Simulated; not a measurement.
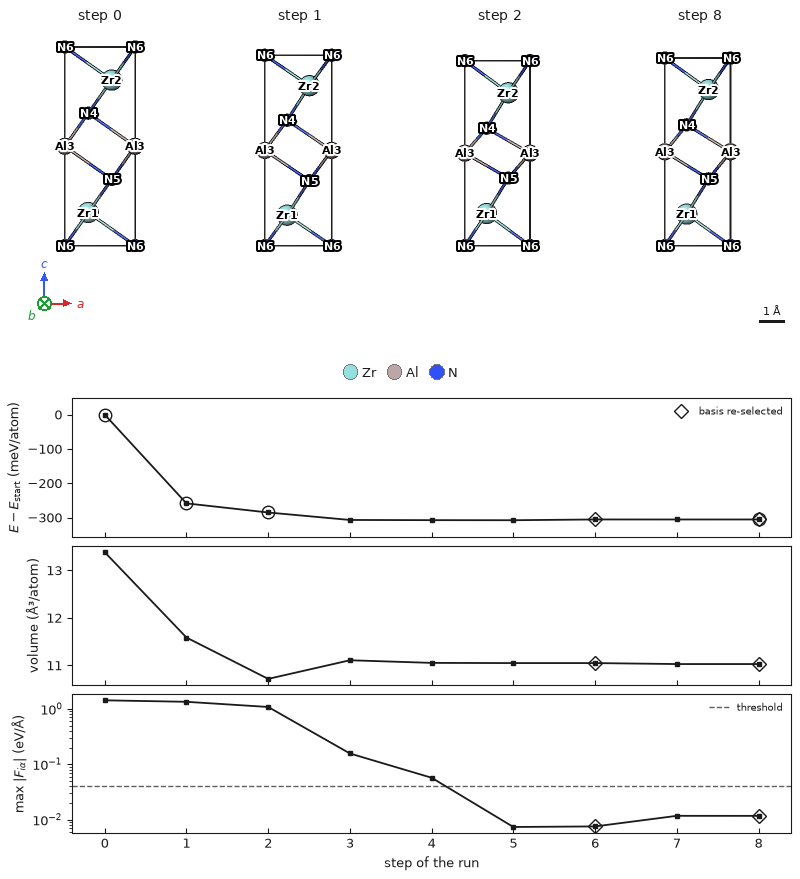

Frames of a relaxation of solid Zr2AlN3 (a generated structure, set up in P-3m1) (coarse preliminary run), marked on the history of the run. A ball-and-stick model of the cell of the calculation, seen along the b axis.

Computed with DFT PBE, scalar-relativistic, plane waves, PAW.

The input:
```yaml
crystal:
  lattice:
    - [3.35766572, 0.0, 0.0]
    - [-1.67883286, 2.90782381, 0.0]
    - [0.0, 0.0, 8.22456774]
  atoms:
    - { symbol: Zr, position: [0.33333333, 0.66666667, 0.16666667] }
    - { symbol: Zr, position: [0.66666667, 0.33333333, 0.83333333] }
    - { symbol: Al, position: [0.0, 0.0, 0.5] }
    - { symbol: "N", position: [0.33333333, 0.66666667, 0.66666667] }
    - { symbol: "N", position: [0.66666667, 0.33333333, 0.33333333] }
    - { symbol: "N", position: [0.0, 0.0, 0.0] }
basis:
  ecutwfc: 420
kpoints:
  mp_grid: { grid: [6, 6, 2] }
hamiltonian:
  xc: pbe
scf:
  occupations: { method: gaussian, width: 0.1 }
  lower_state_search: "off"
output:
  forces: true
  stress: true
  eigenvalues: true
relax:
  adjacent_minimum: "off"
  f_tol: 0.04
  max_steps: 70
  cell: { stress_tol: 0.4 }
```

Command:
```bash
dft run input.yaml --threads 1 --pin off --max-ram 2560MiB --backend cpu --events-out ev --progress --plain --runs-dir out
```

What happens along the run?

The largest moves relative to the cell, 0.18 Å, are those of N4 and N5. N4 goes along −c. Largest moves by element: N 0.18 Å, Zr 0.01 Å. Al stays in place. Cell: a = b 3.358 → 3.137 Å (−6.6 %), c 8.225 → 7.766 Å (−5.6 %). Volume −17.6 %. Near-neighbour distances that change, for instance: Al3–N4 2.374 → 2.128 Å, Zr1–Zr1 3.358 → 3.137 Å, Zr1–Zr2 3.358 → 3.176 Å, Zr1–N6 2.374 → 2.232 Å. Bond angles that change, for instance: Zr2–N4–Al3 180.0° → 172.8°, Zr2–N4–Zr2 90.0° → 84.8°, N4–Al3–N4 90.0° → 94.9°. The space group stays P-3m1 (No. 164). Over 6 accepted moves (8 points after the start) the energy falls by 305 meV per atom. Largest force component: 1.4 eV/Å at the start, 0.012 eV/Å at the end. The pressure goes from −27.64 to 0.04 GPa. The SCF was repeated twice at an unchanged geometry on a basis and grid sized afresh for the cell, which shifted the energy by 2.2 meV per atom at most. Energy changes below include the shifts from bases selected anew. From step 0 to 1: N atoms move most (0.06 Å), volume −13.4 %, energy −259 meV per atom. From step 1 to 2: N atoms move most (0.18 Å), volume −7.5 %, energy −26.6 meV per atom. From step 2 to 8: N atoms move most (0.07 Å), volume +2.9 %, energy −20.3 meV per atom.

Limits of the set-up: the k-point mesh may be coarse for a cell with partly filled bands.

The PBE cell relaxation behind this (6 atoms in its input) needed 59 s of wall time on one thread of AMD EPYC (Zen 3), with a peak memory of 0.39 GiB. The host was shared, so the time is rough. The program was a development build.
